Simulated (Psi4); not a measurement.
## Single-point calculation, with input and output: GaF$_{3}$

GaF$_{3}$, SMILES [F][Ga]([F])[F], computed with CCSD(T)/def2-TZVPP, RHF (Psi4 1.11).

The geometry was optimised with PBE0/def2-TZVP.

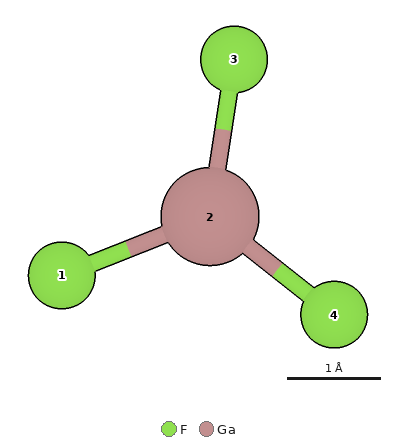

Fig. 1: The input geometry (ball-and-stick view, seen at a tilt; atoms are numbered from 1 in the order of the input). Sticks mark near contacts. Bond lengths as drawn: F–Ga 1.72 Å.

### The input (f3ga.py)
```python
import psi4

psi4.set_memory(3300000000)
psi4.set_num_threads(2)
psi4.set_output_file('psi4.out', False)

with open('f3ga.xyz') as f:
    atoms = ''.join(f.readlines()[2:])
m = psi4.geometry('0 1\n' + atoms + 'symmetry c1')

psi4.set_options(dict(reference='rhf', scf_type='df', num_frozen_docc=12, cc_type='df'))

result = psi4.energy('ccsd(t)/def2-TZVPP', molecule=m)
print(f'ccsd(t)/def2-TZVPP energy: {result:.10f} Eh')
```

### File f3ga.xyz
```
4
F3Ga
F     -0.048358    -1.618304     0.620293
Ga     0.015366    -0.014841    -0.010362
F      0.979979     1.180882     0.771888
F     -0.884072     0.393457    -1.423250
```

Run on 2 threads of Intel Xeon @ 2.50GHz (Skylake/Cascade Lake), 189 GiB of memory available, shared host.

Command:
```bash
python f3ga.py
```

### The program's output
```
Psi4 1.11 release

    For method 'CCSD(T)', SCF Algorithm Type (re)set to DISK_DF.

   => Loading Basis Set <=

    Name: DEF2-TZVPP
    Role: ORBITAL
    Keyword: BASIS

         ---------------------------------------------------------
                                   SCF
                              RHF Reference
                        2 Threads,   3147 MiB Core
         ---------------------------------------------------------

  ==> Geometry <==

    Molecular point group: c1
    Full point group: C1

    Geometry (in Angstrom), charge = 0, multiplicity = 1:

       Center              X                  Y                   Z               Mass
    ------------   -----------------  -----------------  -----------------  -----------------
         F           -0.063942920835    -1.603547188715     0.630652435111    18.998403162730
         GA          -0.000218920835    -0.000084188715    -0.000002564889    68.925573500000
         F            0.964394079165     1.195638811285     0.782247435111    18.998403162730
         F           -0.899656920835     0.408213811285    -1.412890564889    18.998403162730

  Running in c1 symmetry.

  Rotational constants: A =      0.19913  B =      0.19891  C =      0.09951 [cm^-1]
  Rotational constants: A =   5969.69490  B =   5963.11349  C =   2983.20131 [MHz]
  Nuclear repulsion =  299.970922590829616

  Charge       = 0
  Multiplicity = 1
  Electrons    = 58
  Nalpha       = 29
  Nbeta        = 29

  ==> Algorithm <==

  SCF Algorithm Type is DISK_DF.
  DIIS enabled.
  MOM disabled.
  Fractional occupation disabled.
  Guess Type is SAD.
  Energy threshold   = 1.00e-08
  Density threshold  = 1.00e-08
  Integral threshold = 1.00e-12

  ==> Primary Basis <==

  Basis Set: DEF2-TZVPP
    Blend: DEF2-TZVPP
    Number of shells: 49
    Number of basis functions: 141
    Number of Cartesian functions: 163
    Spherical Harmonics?: true
    Max angular momentum: 3

   => Loading Basis Set <=

    Name: (DEF2-TZVPP AUX)
    Role: JKFIT
    Keyword: DF_BASIS_SCF

  ==> Integral Setup <==

  ==> DiskDFJK: Density-Fitted J/K Matrices <==

    J tasked:                  Yes
    K tasked:                  Yes
    wK tasked:                  No
    Integrals threads:           2
    Memory [MiB]:             2360
    Algorithm:                Core
    Integral Cache:           SAVE
    Schwarz Cutoff:          1E-12
    Fitting Condition:       1E-10

   => Auxiliary Basis Set <=

  Basis Set: (DEF2-TZVPP AUX)
    Blend: DEF2-UNIVERSAL-JKFIT
    Number of shells: 135
    Number of basis functions: 497
    Number of Cartesian functions: 650
    Spherical Harmonics?: true
    Max angular momentum: 5

  Minimum eigenvalue in the overlap matrix is 8.4674985645E-03.
  Reciprocal condition number of the overlap matrix is 1.9981900632E-03.
    Using symmetric orthogonalization.

  ==> Pre-Iterations <==

  SCF Guess: Superposition of Atomic Densities via on-the-fly atomic UHF (no occupation information).

   -------------------------
    Irrep   Nso     Nmo
   -------------------------
     A        141     141
   -------------------------
    Total     141     141
   -------------------------

  ==> Iterations <==

                           Total Energy        Delta E     RMS |[F,P]|

   @DF-RHF iter SAD: -2217.02332896566850   -2.21702e+03   0.00000e+00
   @DF-RHF iter   1: -2220.57531865230703   -3.55199e+00   1.98517e-02 ADIIS/DIIS
   @DF-RHF iter   2: -2220.85089586098184   -2.75577e-01   1.94080e-02 ADIIS/DIIS
   @DF-RHF iter   3: -2221.82491038105991   -9.74015e-01   8.57966e-04 ADIIS/DIIS
   @DF-RHF iter   4: -2221.82921946686884   -4.30909e-03   2.39445e-04 ADIIS/DIIS
   @DF-RHF iter   5: -2221.82963397967296   -4.14513e-04   7.94048e-05 DIIS
   @DF-RHF iter   6: -2221.82973348174937   -9.95021e-05   1.63094e-05 DIIS
   @DF-RHF iter   7: -2221.82973980183715   -6.32009e-06   3.35807e-06 DIIS
   @DF-RHF iter   8: -2221.82973997760473   -1.75768e-07   2.93134e-07 DIIS
   @DF-RHF iter   9: -2221.82973997944782   -1.84309e-09   6.90775e-08 DIIS
   @DF-RHF iter  10: -2221.82973997955241   -1.04592e-10   1.82960e-08 DIIS
   @DF-RHF iter  11: -2221.82973997955514   -2.72848e-12   8.30251e-09 DIIS
  Energy and wave function converged.

  ==> Post-Iterations <==

    Orbital Energies [Eh]
    ---------------------

    Doubly Occupied:

       1A   -378.897303     2A    -48.243172     3A    -42.575380
       4A    -42.569655     5A    -42.569651     6A    -26.285352
       7A    -26.285317     8A    -26.285275     9A     -6.481125
      10A     -4.581898    11A     -4.573536    12A     -4.573529
      13A     -1.574817    14A     -1.567152    15A     -1.567100
      16A     -1.292691    17A     -1.292686    18A     -1.288086
      19A     -1.279487    20A     -1.279472    21A     -0.731396
      22A     -0.677146    23A     -0.677110    24A     -0.659693
      25A     -0.638669    26A     -0.638622    27A     -0.635338
      28A     -0.631490    29A     -0.631471

    Virtual:

      30A      0.040643    31A      0.066575    32A      0.161846
      33A      0.161940    34A      0.299414    35A      0.320283
      36A      0.320378    37A      0.336056    38A      0.336598
      39A      0.386929    40A      0.387058    41A      0.533808
      42A      0.533955    43A      0.709681    44A      0.762479
      45A      0.762566    46A      0.784169    47A      0.814955
      48A      0.815005    49A      0.850171    50A      0.948096
      51A      0.948137    52A      0.952706    53A      0.952782
      54A      0.996038    55A      1.096408    56A      1.096454
      57A      1.116584    58A      1.116622    59A      1.123438
      60A      1.155484    61A      1.164692    62A      1.164884
      63A      1.311857    64A      1.367918    65A      1.368322
      66A      1.603467    67A      2.245356    68A      2.317129
      69A      2.317198    70A      2.351185    71A      2.351393
      72A      2.351851    73A      2.423713    74A      2.434302
      75A      2.434470    76A      2.505579    77A      2.505614
      78A      2.589723    79A      2.645445    80A      2.646016
      81A      2.736847    82A      2.737141    83A      2.894579
      84A      2.989205    85A      2.989501    86A      3.014795
      87A      3.617273    88A      3.730372    89A      3.754813
      90A      3.754836    91A      3.816480    92A      3.816679
      93A      3.887793    94A      3.946443    95A      3.966664
      96A      3.966932    97A      4.313408    98A      4.313495
      99A      4.457850   100A      4.643283   101A      4.643915
     102A      6.028106   103A      7.380804   104A      7.391602
     105A      7.391624   106A      7.396614   107A      7.403295
     108A      7.403328   109A      7.403595   110A      7.405566
     111A      7.405600   112A      7.406331   113A      7.406658
     114A      7.406707   115A      7.414288   116A      7.421748
     117A      7.421790   118A      7.443364   119A      7.443373
     120A      7.472277   121A      7.498791   122A      7.498994
     123A      7.517838   124A      8.870376   125A      8.905039
     126A      8.905065   127A      8.927334   128A      8.927456
     129A      8.963496   130A      9.101734   131A      9.110607
     132A      9.111042   133A      9.164085   134A      9.164298
     135A      9.405233   136A      9.423575   137A      9.424004
     138A      9.424145   139A     58.566230   140A     58.566616
     141A     58.742663

    Final Occupation by Irrep:
              A
    DOCC [    29 ]
    NA   [    29 ]
    NB   [    29 ]

  @DF-RHF Final Energy: -2221.82973997955514

   => Energetics <=

    Nuclear Repulsion Energy =            299.9709225908296162
    One-Electron Energy =               -3701.6340883685161316
    Two-Electron Energy =                1179.8334257981316568
    Total Energy =                      -2221.8297399795546880

Computation Completed

Properties will be evaluated at   0.000000,   0.000000,   0.000000 [a0]

Properties computed using the SCF density matrix

 Multipole Moments:

 ------------------------------------------------------------------------------------
     Multipole            Electronic (a.u.)      Nuclear  (a.u.)        Total (a.u.)
 ------------------------------------------------------------------------------------

 L = 1.  Multiply by 2.5417464519 to convert [e a0] to [Debye]
 Dipole X            :         -0.0023445            0.0006833           -0.0016612
 Dipole Y            :         -0.0008239            0.0002628           -0.0005612
 Dipole Z            :         -0.0001526            0.0000080           -0.0001446
 Magnitude           :                                                    0.0017593

 ------------------------------------------------------------------------------------

	total time  =          5 seconds =       0.08 minutes
  Constructing Basis Sets for FNOCC...

   => Loading Basis Set <=

    Name: (DEF2-TZVPP AUX)
    Role: JKFIT
    Keyword: DF_BASIS_SCF

   => Loading Basis Set <=

    Name: (DEF2-TZVPP AUX)
    Role: RIFIT
    Keyword: DF_BASIS_CC

        *******************************************************
        *                                                     *
        *                       DF-CCSD                       *
        *                 Density-fitted CCSD                 *
        *                                                     *
        *                                                     *
        *******************************************************

  ==> 3-index integrals <==

 => Primary Basis Set <=

  Basis Set: DEF2-TZVPP
    Blend: DEF2-TZVPP
    Number of shells: 49
    Number of basis functions: 141
    Number of Cartesian functions: 163
    Spherical Harmonics?: true
    Max angular momentum: 3

 => Auxiliary Basis Set <=

  Basis Set: (DEF2-TZVPP AUX)
    Blend: DEF2-TZVPP-RI
    Number of shells: 103
    Number of basis functions: 387
    Number of Cartesian functions: 501
    Spherical Harmonics?: true
    Max angular momentum: 5

  DFTensor Memory: Qso construction needs 0.116 GiB; user supplied 2.920 GiB.
    Number of auxiliary functions:         387

  ==> Memory <==

        Total memory available:              3.073 [GiB]
        CCSD memory requirements:            0.210 [GiB]
            3-index integrals:               0.053 [GiB]
            CCSD intermediates:              0.157 [GiB]
        (T) algorithm:                       0.058 [GiB] (low-memory)

  ==> Input parameters <==

        Freeze core orbitals?                 yes
        Use frozen natural orbitals?           no
        r_convergence:                  1.000e-07
        e_convergence:                  1.000e-06
        Number of DIIS vectors:                 8
        Number of frozen core orbitals:        12
        Number of active occupied orbitals:    17
        Number of active virtual orbitals:    112
        Number of frozen virtual orbitals:      0

  Begin singles and doubles coupled cluster iterations

   Iter  DIIS          Energy       d(Energy)          |d(T)|     time
      0   0 1   -0.9696845613   -0.9696845613    0.3686510390        1
      1   1 1   -0.9308769760    0.0388075853    0.0892412911        5
      2   2 1   -0.9588831593   -0.0280061832    0.0327953457        5
      3   3 1   -0.9588635187    0.0000196406    0.0177636702        6
      4   4 1   -0.9583071973    0.0005563213    0.0032506579        5
      5   5 1   -0.9581183901    0.0001888072    0.0011830942        6
      6   6 1   -0.9581591932   -0.0000408031    0.0003938510        5
      7   7 1   -0.9581550628    0.0000041304    0.0001120915        6
      8   8 1   -0.9581505211    0.0000045417    0.0000343942        5
      9   8 2   -0.9581511952   -0.0000006741    0.0000095092        6
     10   8 3   -0.9581508663    0.0000003290    0.0000035716        5
     11   8 4   -0.9581507419    0.0000001244    0.0000013033        5
     12   8 5   -0.9581507293    0.0000000126    0.0000004018        6
     13   8 6   -0.9581507233    0.0000000060    0.0000001328        5
     14   8 7   -0.9581507182    0.0000000051    0.0000000300        6

  CCSD iterations converged!

        T1 diagnostic:                        0.014618524415
        D1 diagnostic:                        0.047411442748

        OS MP2 correlation energy:           -0.698923248561
        SS MP2 correlation energy:           -0.270761312754
        MP2 correlation energy:              -0.969684561314
      * MP2 total energy:                 -2222.799424540869

        OS CCSD correlation energy:          -0.718626118279
        SS CCSD correlation energy:          -0.239524599940
        CCSD correlation energy:             -0.958150718219
      * CCSD total energy:                -2222.787890697774

  Total time for CCSD iterations:     178.65 s (user)
                                       14.20 s (system)
                                          78 s (total)

  Time per iteration:                  12.76 s (user)
                                        1.01 s (system)
                                        5.57 s (total)

	total time  =         81 seconds =       1.35 minutes

        *******************************************************
        *                                                     *
        *                      CCSD(T)                        *
        *                                                     *
        *******************************************************

        Using low-memory algorithm.

        num_threads:                      2
        available memory:        3147.13 mb
        memory requirements:       59.90 mb

        Number of abc combinations: 240464

        Computing (T) correction...

        % complete  total time
              10.0         9 s
              20.0        17 s
              30.0        23 s
              40.0        30 s
              50.0        41 s
              60.0        49 s
              70.0        58 s
              80.0        69 s
              90.0        79 s

        (T) energy                            -0.030054292019

        CCSD(T) correlation energy            -0.988205010238
      * CCSD(T) total energy               -2222.817944989793

	total time  =         87 seconds =       1.45 minutes

	total time  =         87 seconds =       1.45 minutes
```

### Standard output
```
ccsd(t)/def2-TZVPP energy: -2222.8179449898 Eh
```

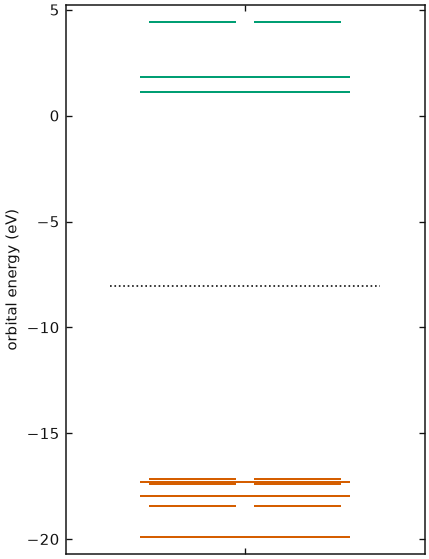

Fig. 2: Orbital energies near the frontier (SCF reference); the dotted line parts filled from empty levels, and levels within 0.02 eV of each other stand side by side. Highest filled −17.18 eV, lowest empty 1.11 eV, 18.29 eV apart.

### Summary

- outcome: converged
- total energy: −2222.817945 hartree
- SCF energy: −2221.829740 hartree
- MP2 energy: −2222.799425 hartree
- CCSD energy: −2222.787891 hartree
- correlation energy: −0.988205 hartree
- (T) correction: −0.030054 hartree
- basis functions: 141
- T1 diagnostic: 0.015
- HOMO of the SCF reference: −17.18 eV
- LUMO of the SCF reference: 1.11 eV
- wall time: 3 min (CPU time 8.7 min)
- peak memory: 0.4 GiB
